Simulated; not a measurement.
# Stack of 2H-MoSe2 under Hf2CF2 MXene, shifted by a third of the diagonal in a perpendicular field

Aim: how the stack of 2H-MoSe2 under Hf2CF2 MXene, shifted by a third of the diagonal screens a field along its normal, and what the field does to its bands. A positive field points along +c.

Program: an electronic-structure code. Level of theory: plane-wave DFT, PBE-D4, built-in PAW. Results are calculated unless marked as measured.

## (1) Starting point

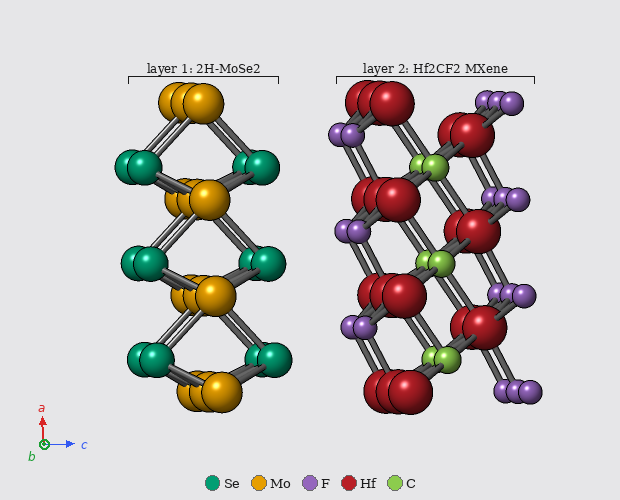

Start, viewed from the side, with the c axis across the page; selenium teal, molybdenum orange, fluorine purple, hafnium red, carbon green. 3×2×1 cells are drawn. Bonds to atoms that aren't drawn are left out. Some periodic images of atoms are drawn too.

The cell holds 8 atoms: 2 Se, 1 Mo, 2 F, 2 Hf and 1 C. Its edges and angles: a = 3.304 Å, b = 3.304 Å, c = 53.022 Å, α = 90.0°, β = 90.0°, γ = 120.0°. Regions: layer 1: 2H-MoSe2, 3 atoms (2 Se and 1 Mo); layer 2: Hf2CF2 MXene, 5 atoms (2 F, 2 Hf and 1 C). Vacuum lies along c.

## (2) Relaxing the slab

The starting cell is a guess, so the in-plane lattice and the atoms are relaxed first, with the slab cut off from its images along the normal.

input.yaml reads:

```yaml
crystal:
  lattice:
    - [3.3045, 0.0, 0.0]
    - [-1.65225, 2.8617809468, 0.0]
    - [0.0, 0.0, 53.0217460784]
  atoms:
    - { symbol: Se, position: [0.3333333333, 0.6666666667, 0.3960639087] }
    - { symbol: Mo, position: [0.0, 0.0, 0.4293621678] }
    - { symbol: Se, position: [0.3333333333, 0.6666666667, 0.4626604269] }
    - { symbol: F, position: [0.6666666667, 0.3333333333, 0.5173549666] }
    - { symbol: Hf, position: [0.0, 0.0, 0.5361696889] }
    - { symbol: C, position: [0.3333333333, 0.6666666667, 0.560645529] }
    - { symbol: Hf, position: [0.6666666667, 0.3333333333, 0.585121369] }
    - { symbol: F, position: [0.0, 0.0, 0.6039360913] }
  periodic: [true, true, false]
kpoints:
  mp_grid: { grid: [12, 12, 1] }
hamiltonian:
  xc: pbe
  dispersion: d4
scf:
  occupations: { method: fermi_dirac, width: 0.05 }
  convergence: { dr2_threshold: 1.0e-09 }
relax:
  f_tol: 0.004
  max_steps: 90
  cell: {}
output:
  write_potential: true
  write_density: true
  volumetric_format: npy
```

Started as:

```sh
> dft run input.yaml --threads 4 --pin off --max-ram 6144MiB --backend cpu --events-out ev --progress --plain --runs-dir out
```

Numbers of over 12 decimals in the logs are rounded to 6 here.

What it wrote:

```text
Warning: relax.cell: scf.convergence.dr2_threshold = 1e-9 eV is looser than the 1.81030776785e-10 eV advised for a relaxation that steers and ends on the stress (1e-10 eV for each atom of the cell: 8, times the square of relax.cell.stress_2d_tol = 0.05 N/m over 21.0 Å (the atoms' height at the walk's start and 5 Å past either face), 2.378e-2 GPa, over a crystal's default 0.05). What an SCF threshold leaves in a stress goes as its square root, and in the free energy as the threshold itself, and one threshold admits the most on a small cell: [figures from the program's tests cut] Set scf.convergence.dr2_threshold to 1.81030776785e-10 eV or tighter. [rest of the remark cut]
Engine: dft, aarch64-unknown-linux-gnu
Pseudopotentials: kind: paw
Pseudopotential: Se, paw, valence charge 16, recommended cutoff 420 eV (normal), Se.paw
Pseudopotential: Mo, paw, valence charge 14, recommended cutoff 420 eV (normal), Mo.paw
Pseudopotential: F, paw, valence charge 7, recommended cutoff 420 eV (normal), F.paw
Pseudopotential: Hf, paw, valence charge 26, recommended cutoff 420 eV (normal), Hf.paw
Pseudopotential: C, paw, valence charge 4, recommended cutoff 420 eV (normal), C.paw
Functional definition: PBE
  parameter kappa = 0.804
  parameter beta = 0.066725
  exchange = pbe_x(kappa = kappa, mu = beta*pi^2/3)
  correlation = pbe_c(beta = beta)
Crystal: 8 atoms, lattice volume = 501.414 Å³
Basis set: ecut = 420 eV, 9969 PW (Γ), exchange–correlation on 48×48×720 points (8 copies of the dense FFT grid, shifted against one another)
Bands: 70, of which v1, the nominal top of the filled ones, is band 58 counted from 1 (57 counted from 0)
Symmetry: 6 space group operations
Space group: P3m1 (ITA 156), of the structure as read, at distance tolerance 7.9e-5 Å
k-points: 19 of 144 (time reversal used)
Non-local potential: Se, projectors of the file, l = 0: 2, l = 1: 2, l = 2: 3, l = 3: 1
Non-local potential: Mo, projectors of the file, l = 0: 3, l = 1: 2, l = 2: 2, l = 3: 1
Non-local potential: F, projectors of the file, l = 0: 2, l = 1: 2, l = 2: 1
Non-local potential: Hf, projectors of the file, l = 0: 3, l = 1: 2, l = 2: 2, l = 3: 3
Non-local potential: C, projectors of the file, l = 0: 2, l = 1: 2, l = 2: 1
PAW form: soft (Blöchl's): semilocal exchange-correlation on the pseudo side does not see the compensation charge
PAW one-centre angular grid: Se, 590 points (default); XC on 64 Gauss nodes
PAW one-centre angular grid: Mo, 590 points (default); XC on 64 Gauss nodes
PAW one-centre angular grid: F, 110 points (default); XC on 64 Gauss nodes
PAW one-centre angular grid: Hf, 590 points (default); XC on 64 Gauss nodes
PAW one-centre angular grid: C, 110 points (default); XC on 64 Gauss nodes
Initial density: superposition of atomic densities (neutral atoms: chi_scale 0, normalization atom), corrected by the library's trained network
Initial wavefunctions: pseudopotential atomic-orbital guess
Functional: x = pbe(κ = 0.804, μ = 0.219515), c = pbe(β = 0.066725)
SCF iter   1: F=—  HF=-49212.517383 eV  |F-HF|=—  |Δ(HF+E_count)|=         —  Δρ=3.61e-3  dr2=5.48e-1  ethr=1.77e-3  ⟨swp⟩=12.4  Hψ=7592  notcnv=0  defer=17
preconditioner: auto → LDOS  [insulator: Δε(μ)=0.118 eV  Ē_g=11.638 eV  σ=0.050 eV  W_gap=0.52  n_scr=36 (ndim 8)  ℏωp=13.7 eV  f_vac=0.735  D(μ)=1.24/eV (n_scr^D=10)  ε∞_Penn≈2.4  β→1.0]
SCF iter   2: F=—  HF=-49214.042894 eV  |F-HF|=—  |Δ(HF+E_count)|=    1.53e0  Δρ=2.60e-2  dr2=9.79e1  ethr=4.72e-4  ⟨swp⟩=5.6  Hψ=3193  notcnv=0  defer=60  recentre
SCF iter   3: F=—  HF=-49212.503246 eV  |F-HF|=—  |Δ(HF+E_count)|=    1.54e0  Δρ=2.85e-3  dr2=5.22e-1  ethr=4.72e-4  ⟨swp⟩=4.9  Hψ=2684  notcnv=0  defer=51
SCF iter   4: F=—  HF=-49212.489886 eV  |F-HF|=—  |Δ(HF+E_count)|=   1.34e-2  Δρ=2.45e-3  dr2=3.57e-1  ethr=4.50e-4  ⟨swp⟩=2.8  Hψ=1836  notcnv=0  defer=43
SCF iter   5: F=—  HF=-49212.477675 eV  |F-HF|=—  |Δ(HF+E_count)|=   1.22e-2  Δρ=6.71e-4  dr2=4.42e-3  ethr=3.08e-4  ⟨swp⟩=2.9  Hψ=1696  notcnv=0  defer=44
SCF iter   6: F=—  HF=-49212.478979 eV  |F-HF|=—  |Δ(HF+E_count)|=   1.30e-3  Δρ=3.80e-4  dr2=6.19e-3  ethr=3.81e-6  ⟨swp⟩=3.2  Hψ=2674  notcnv=0  defer=44
SCF iter   7: F=—  HF=-49212.480917 eV  |F-HF|=—  |Δ(HF+E_count)|=   1.94e-3  Δρ=7.00e-4  dr2=3.86e-2  ethr=3.81e-6  ⟨swp⟩=3.1  Hψ=2908  notcnv=0  defer=45  recentre
SCF iter   8: F=—  HF=-49212.478859 eV  |F-HF|=—  |Δ(HF+E_count)|=   2.06e-3  Δρ=1.45e-4  dr2=2.33e-3  ethr=3.81e-6  ⟨swp⟩=2.8  Hψ=2494  notcnv=0  defer=45
SCF iter   9: F=—  HF=-49212.478864 eV  |F-HF|=—  |Δ(HF+E_count)|=   4.90e-6  Δρ=6.66e-5  dr2=2.21e-4  ethr=2.01e-6  ⟨swp⟩=2.0  Hψ=1598  notcnv=0  defer=45
SCF iter  10: F=—  HF=-49212.478857 eV  |F-HF|=—  |Δ(HF+E_count)|=   6.79e-6  Δρ=3.04e-5  dr2=3.81e-5  ethr=1.90e-7  ⟨swp⟩=2.2  Hψ=1972  notcnv=0  defer=45
SCF iter  11: F=—  HF=-49212.478855 eV  |F-HF|=—  |Δ(HF+E_count)|=   1.83e-6  Δρ=1.21e-5  dr2=6.57e-6  ethr=3.28e-8  ⟨swp⟩=2.6  Hψ=2354  notcnv=0  defer=45
SCF iter  12: F=—  HF=-49212.478658 eV  |F-HF|=—  |Δ(HF+E_count)|=   1.97e-4  Δρ=5.32e-6  dr2=1.46e-6  ethr=5.66e-9  ⟨swp⟩=2.9  Hψ=2349  notcnv=0  defer=45
SCF iter  13: F=—  HF=-49212.478658 eV  |F-HF|=—  |Δ(HF+E_count)|=   1.34e-7  Δρ=2.23e-6  dr2=1.28e-7  ethr=1.26e-9  ⟨swp⟩=2.6  Hψ=2388  notcnv=0  defer=45
SCF iter  14: F=—  HF=-49212.478658 eV  |F-HF|=—  |Δ(HF+E_count)|=   1.04e-8  Δρ=8.27e-7  dr2=1.27e-8  ethr=1.10e-10  ⟨swp⟩=3.1  Hψ=2722  notcnv=0  defer=45
SCF iter  15: F=—  HF=-49212.478658 eV  |F-HF|=—  |Δ(HF+E_count)|=   2.58e-8  Δρ=3.81e-7  dr2=1.67e-9  ethr=1.09e-11  ⟨swp⟩=3.1  Hψ=2948  notcnv=0  defer=45
SCF iter  16: F=-49212.478658 eV  HF=-49212.478658 eV  |F-HF|=7.20e-10  |Δ(HF+E_count)|=   6.58e-9  Δρ=2.16e-7  dr2=9.08e-10  ethr=1.00e-12  ⟨swp⟩=13.0  Hψ=12029  notcnv=0
SCF 1 converged in 16 iterations: F = -49212.478658 eV  dr2 = 9.08e-10
  greatest PAW one-centre occupation: 1.000 electrons in one spin orbital (limit 2), on the Se atom at site 2 (counted from 0), in its partial waves of l = 2
relax step   1: F+E_penalty+E_count = -49212.47865807 eV  Δ(F+E_penalty+E_count) = +0.000e0 eV  max|allowed force component| = 4.571e0 eV/Å  Δτ_max = 0.0000 Å  P = +0.504 N/m  Ω = 501.414 Å³  fix = [c, alpha, beta]  reactions: c +0.000 N/m  (16 SCF iters, accepted)
Crystal: 8 atoms, lattice volume = 496.071 Å³
Basis set: ecut = 420 eV, 9849 PW (Γ), exchange–correlation on 48×48×720 points (8 copies of the dense FFT grid, shifted against one another)
Initial density: handed on by an earlier stage of this run
Initial wavefunctions: those handed on with the density
[...]
relax step   5: F+E_penalty+E_count = -49213.78427743 eV  Δ(F+E_penalty+E_count) = -1.879e-3 eV  max|allowed force component| = 3.102e-2 eV/Å  Δτ_max = 0.0480 Å  P = +0.032 N/m  Ω = 491.244 Å³  energy of the carried Pulay correction = +4.196e-3 eV  fix = [c, alpha, beta]  reactions: c +0.000 N/m  (12 SCF iters, accepted)
relax step   6: F+E_penalty+E_count = -49213.78444963 eV  Δ(F+E_penalty+E_count) = -1.722e-4 eV  max|allowed force component| = 1.028e-2 eV/Å  Δτ_max = 0.0074 Å  P = +0.018 N/m  Ω = 491.106 Å³  energy of the carried Pulay correction = +4.253e-3 eV  fix = [c, alpha, beta]  reactions: c +0.000 N/m  (10 SCF iters, accepted)
relax step   7: F+E_penalty+E_count = -49213.78441199 eV  Δ(F+E_penalty+E_count) = +3.765e-5 eV  max|allowed force component| = 3.531e-3 eV/Å  Δτ_max = 0.0007 Å  P = -0.036 N/m  Ω = 491.204 Å³  energy of the carried Pulay correction = +4.212e-3 eV  fix = [c, alpha, beta]  reactions: c -0.000 N/m  (8 SCF iters, accepted)
relax step   8: F+E_penalty+E_count = -49213.78064192 eV  Δ(F+E_penalty+E_count) = +3.770e-3 eV  max|allowed force component| = 3.527e-3 eV/Å  Δτ_max = 0.0000 Å  P = -0.113 N/m  Ω = 491.204 Å³  fix = [c, alpha, beta]  reactions: c -0.000 N/m  stress off target by 1.13e-1 N/m on what of the cell is left free  SCF on the basis re-selected at this cell (its energy is not comparable with the rows above)  (8 SCF iters)
relax step   9: F+E_penalty+E_count = -49213.78076407 eV  Δ(F+E_penalty+E_count) = -1.221e-4 eV  max|allowed force component| = 5.182e-3 eV/Å  Δτ_max = 0.0009 Å  P = -0.016 N/m  Ω = 490.959 Å³  energy of the carried Pulay correction = +1.047e-4 eV  fix = [c, alpha, beta]  reactions: c -0.000 N/m  (8 SCF iters, accepted)
relax step  10: F+E_penalty+E_count = -49213.78077867 eV  Δ(F+E_penalty+E_count) = -1.460e-5 eV  max|allowed force component| = 1.322e-4 eV/Å  Δτ_max = 0.0002 Å  P = +0.000 N/m  Ω = 490.928 Å³  energy of the carried Pulay correction = +1.181e-4 eV  fix = [c, alpha, beta]  reactions: c +0.000 N/m  (7 SCF iters, accepted)
iter 1 solved again at ethr=3.15e-7 eV; its pass at ethr=3.10e-3 eV (dr2=3.65e-4 eV) is discarded
SCF iter   1: F=—  HF=-49213.780781 eV  |F-HF|=—  |Δ(HF+E_count)|=         —  Δρ=3.79e-6  dr2=2.83e-8  ethr=3.15e-7  ⟨swp⟩=6.7  Hψ=13955  notcnv=0
eigensolver tolerance schedule: the retry pair's looser diagonalisation over-reported the residual by 12890.86 of it (diagonalisation noise at an unbounded share of the residual, at the tolerance the schedule requests for it); recorded, not acted on — ethr = c·dr2/N_el stays at c = 1.0e-1
SCF iter   2: F=—  HF=-49213.780645 eV  |F-HF|=—  |Δ(HF+E_count)|=   1.35e-4  Δρ=5.16e-6  dr2=1.97e-7  ethr=2.44e-11  ⟨swp⟩=7.1  Hψ=6291  notcnv=0
SCF iter   3: F=—  HF=-49213.780645 eV  |F-HF|=—  |Δ(HF+E_count)|=   1.42e-8  Δρ=3.15e-6  dr2=1.18e-7  ethr=2.44e-11  ⟨swp⟩=4.0  Hψ=2732  notcnv=0
SCF iter   4: F=—  HF=-49213.780645 eV  |F-HF|=—  |Δ(HF+E_count)|=   1.12e-8  Δρ=1.39e-6  dr2=7.99e-9  ethr=2.44e-11  ⟨swp⟩=3.0  Hψ=2296  notcnv=0
SCF iter   5: F=—  HF=-49213.780645 eV  |F-HF|=—  |Δ(HF+E_count)|=    0.00e0  Δρ=8.83e-7  dr2=9.48e-9  ethr=6.89e-12  ⟨swp⟩=3.1  Hψ=2433  notcnv=0
SCF iter   6: F=-49213.780645 eV  HF=-49213.780645 eV  |F-HF|=2.40e-10  |Δ(HF+E_count)|=   1.12e-9  Δρ=2.60e-7  dr2=2.69e-10  ethr=1.00e-12  ⟨swp⟩=17.1  Hψ=13453  notcnv=0
SCF 11 converged in 6 iterations: F = -49213.780645 eV  dr2 = 2.69e-10
relax step  11: F+E_penalty+E_count = -49213.78064530 eV  Δ(F+E_penalty+E_count) = +1.334e-4 eV  max|allowed force component| = 1.388e-4 eV/Å  Δτ_max = 0.0000 Å  P = -0.001 N/m  Ω = 490.928 Å³  fix = [c, alpha, beta]  reactions: c -0.000 N/m  stress off target by 1.29e-3 N/m on what of the cell is left free  SCF on the basis re-selected at this cell (its energy is not comparable with the rows above)  (6 SCF iters)
basis re-selected at this cell: Δ(F+E_penalty+E_count) = +1.334e-4 eV, ΔP = -0.001 N/m vs the last step (what re-selecting the basis moved, of the pressure what is left beyond the Pulay correction that the steps carried, after the strain that the cell walked since its last selection, with what the two solves' SCF thresholds leave and, on support functions, any second-order correction that the steps lacked; it is no m [...]
WARN: The output density's exchange-correlation potential varies sharply where the density is thin. Do not read a vacuum level from v_tot or v_xc, or from such a field of the output density. On a cell that repeats whose density bears no net charge and no dipole along the vacuum's axis use v_es (v_loc + v_h of the components); under efield.dipole_correction with no amplitude use v_es + v_field, which holds any externa [...]
SCF converged after 6 iterations
Free energy (F): -49213.780645 eV
Harris-Foulkes:  -49213.780645 eV  (|F-HF|=2.40e-10)
Internal energy: -49213.767865 eV  (E = F + TS)
E sigma→0 (E₀):  -49213.774255 eV
Entropy (-TS):   -0.012780 eV (-1.597 meV/atom)
Fermi energy:    -3.789203 eV
--- Per-component energies (eV) ---
  E_band       = -3095.695512
  E_kinetic    = 2031.907100
  E_local      = -1189121.619936  (includes V_loc(G=0)·N_el)
  E_nonlocal   = -3362.658325
  E_hartree    = 592789.293028
  E_xc         = -1202.404687
  E_vxc        = -1225.877156  (∫ρ·V_xc dr)
  E_paw        = -21378.180890  (= ΣΔE_a)
  E_vpaw       = 3003.967868  (= ΣTr[D̂ρ^β])
  E_aug_tail   = 0.002965  (compensation charges beyond the density's cutoff)
  E_ewald      = 571031.834134
  E_disp       = -1.941255  (pairwise vdW)
  E_smearing   = -0.012780  (= −TS)
  E_closure    = 0.000000  (closes the sum)
  Σ components = -49213.780645   (vs F -49213.780645, Δ=0.00e0)
--- Forces (eV/Å), atoms counted from 1 ---
  atom   1  Se     0.00000000    -0.00000000    -0.00009822
  atom   2  Mo    -0.00000000     0.00000000    -0.00006269
  atom   3  Se     0.00000000    -0.00000000     0.00013872
  atom   4  F      0.00000000     0.00000000    -0.00005006
  atom   5  Hf    -0.00000000    -0.00000000    -0.00003174
  atom   6  C      0.00000000    -0.00000000     0.00005759
  atom   7  Hf     0.00000000     0.00000000     0.00004106
  atom   8  F      0.00000000    -0.00000000     0.00000463
  max |Σ_I F_I| component: 7.16e-7 eV/Å
--- 2D stress c σ (N/m, compression-positive) ---
       -0.001293       0.000000      -0.000000
        0.000000      -0.001293      -0.000000
       -0.000000      -0.000000      -0.000000
  P = ½ c Tr σ = -0.0013 N/m
--- Band table (eV; the first three rows and the last of 19) ---
  k-point 0: bands = [... 54 lower, -6.2749, -6.2749, -5.5720, -3.5283, -3.5283, -3.1207, -2.2841, -2.2370, ... 8 higher]
  k-point 1: bands = [... 54 lower, -6.4366, -6.1626, -5.5929, -3.8394, -3.3651, -3.0704, -2.5271, -2.4797, ... 8 higher]
  k-point 2: bands = [... 54 lower, -6.8196, -6.2304, -5.7338, -4.4536, -3.1390, -2.9158, -2.8975, -2.8043, ... 8 higher]
  k-point 18: bands = [... 54 lower, -7.5246, -7.4129, -5.1863, -3.5972, -3.3139, -2.6959, -2.5375, -2.4805, ... 8 higher]
  the weakly bound empty levels are not read free of the cell's end (no_gap_told)
--- Relaxed structure (9 steps of the walk, 9 accepted, 2 SCFs on fresh bases) ---
  F+E_penalty+E_count = -49213.78064530 eV   max|allowed force component| = 1.388e-4 eV/Å   (the final SCF, on the basis selected at the relaxed cell)
  cell:  # Å, volume = 490.9282 Å³
    - [3.269766, 0, 0]
    - [-1.634883, 2.831700, 0]
    - [0, 0, 53.0217460784]
  atoms:
    - { symbol: Se, position: [0.333333, 0.666667, 0.395926] }
    - { symbol: Mo, position: [-2.2726083616843223e-17, -3.2381504885438743e-17, 0.427584] }
    - { symbol: Se, position: [0.333333, 0.666667, 0.459186] }
    - { symbol: F, position: [0.666667, 0.333333, 0.513824] }
    - { symbol: Hf, position: [-1.1555385338085776e-17, -3.238150488544095e-17, 0.539095] }
    - { symbol: C, position: [0.333333, 0.666667, 0.561695] }
    - { symbol: Hf, position: [0.666667, 0.333333, 0.584282] }
    - { symbol: F, position: [-4.76191567149409e-18, -3.2381504885440185e-17, 0.609722] }
```

Run time: 7.7 min. Hardware: 4 threads of Arm Neoverse N1, shared host; peak memory 1.5 GiB.

This run has no spin polarisation, although Mo can carry a moment.

Step by step:

| step | energy less that of the first step (eV) | largest force component (eV/Å) | volume (Å³) |
| --- | --- | --- | --- |
| 1 | 0.0000 | 4.5714 | 501.41 |
| 2 | -1.0238 | 1.8544 | 496.07 |
| 3 | -1.2842 | 0.5250 | 486.41 |
| 4 | -1.3037 | 0.2016 | 490.83 |
| 5 | -1.3056 | 0.0310 | 491.24 |
| 6 | -1.3058 | 0.0103 | 491.11 |
| 7 | -1.3058 | 0.0035 | 491.20 |
| 8* | -1.3020 | 0.0035 | 491.20 |
| 9 | -1.3021 | 0.0052 | 490.96 |
| 10 | -1.3021 | 0.0001 | 490.93 |
| 11* | -1.3020 | 0.0001 | 490.93 |

Relaxation steps marked * repeat the geometry before them on a plane-wave basis chosen anew for their cell, so energy and pressure can jump there.

Forces are held to the 6 operations that the run works with; a distortion that breaks them can't arise in this run.

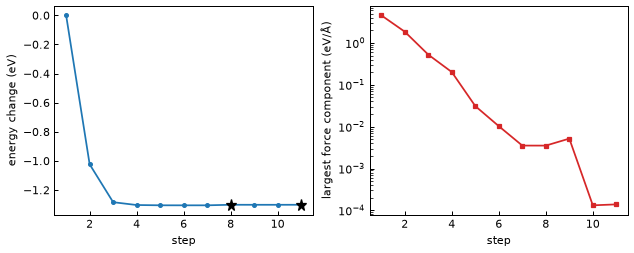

Energy and largest force along the relaxation. Stars mark steps on a basis chosen anew.

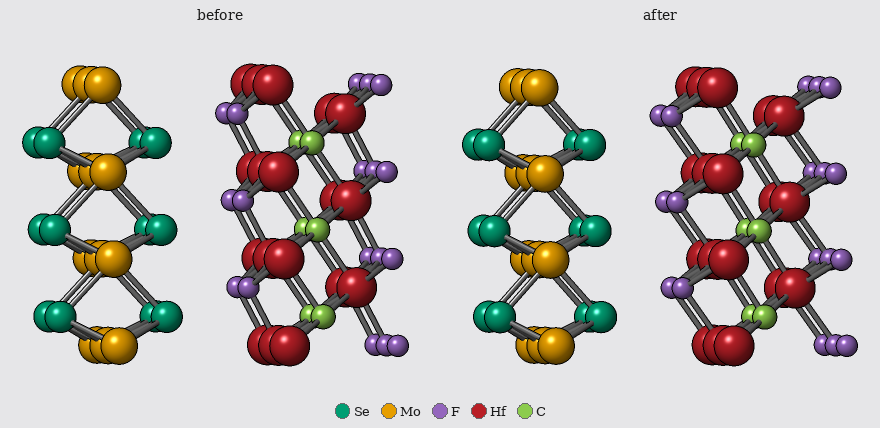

Before and after, at one scale. Bonds to atoms that aren't drawn are left out.

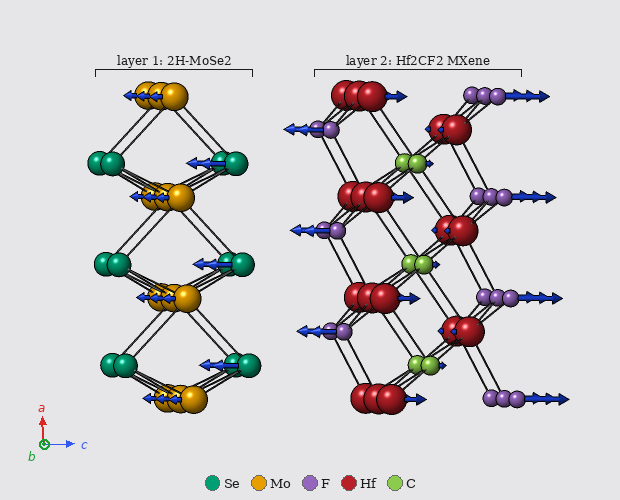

Displacements in the relaxation, exaggerated, measured against the changing cell; the longest in the cell stands for 0.31 Å. Bonds to atoms that aren't drawn are left out. 3×2×1 cells are drawn. Some periodic images of atoms are drawn too.

```csv
cell as run,before,after,change
a (Å),3.304,3.270,-1.1 %
b (Å),3.304,3.270,-1.1 %
```

The atoms that moved most (Å, along periodic axes as changes of fractional coordinates times the final cell, across vacuum about the mean position):

| atom | dx | dy | dz | length |
| --- | --- | --- | --- | --- |
| F8 | 0.000 | 0.000 | 0.307 | 0.307 |
| F4 | 0.000 | 0.000 | -0.187 | 0.187 |
| Se3 | 0.000 | 0.000 | -0.184 | 0.184 |
| Hf5 | 0.000 | 0.000 | 0.155 | 0.155 |
| Mo2 | 0.000 | 0.000 | -0.094 | 0.094 |
| C6 | 0.000 | 0.000 | 0.056 | 0.056 |
| Hf7 | 0.000 | 0.000 | -0.044 | 0.044 |
| Se1 | 0.000 | 0.000 | -0.007 | 0.007 |

Final coordinates:

```cif
data_structure
_symmetry_space_group_name_H-M 'P 1'
_symmetry_Int_Tables_number 1
_cell_length_a 3.2698
_cell_length_b 3.2698
_cell_length_c 53.0217
_cell_angle_alpha 90.000
_cell_angle_beta 90.000
_cell_angle_gamma 120.000
_cell_volume 490.93
loop_
_atom_site_label
_atom_site_type_symbol
_atom_site_fract_x
_atom_site_fract_y
_atom_site_fract_z
_atom_site_occupancy
Se1 Se 0.33333 0.66667 0.39593 1
Mo2 Mo 0.00000 0.00000 0.42758 1
Se3 Se 0.33333 0.66667 0.45919 1
F4 F 0.66667 0.33333 0.51382 1
Hf5 Hf 0.00000 0.00000 0.53910 1
C6 C 0.33333 0.66667 0.56169 1
Hf7 Hf 0.66667 0.33333 0.58428 1
F8 F 0.00000 0.00000 0.60972 1
```

This step gave:

* energy at zero smearing: -49213.7743 eV

The lattice constant a goes from 3.304 to 3.270 Å.

(Continued in part 2 of 3.)

[Logs are printed without paths, hosts, clocks, repeated set-up lines and the standing remarks that a program may print on its own settings, such as how far it seeks lower states.]

[Hosts, paths, dates, database ids (printed as entryN), source tags and the programs' standing remarks are cut or masked in the printed files.]

[Maps of the electrostatic potential energy from the program leave out the sawtooth potential of an applied field or a dipole correction, so their vacuum need not be flat; planar profiles and work functions include it.]
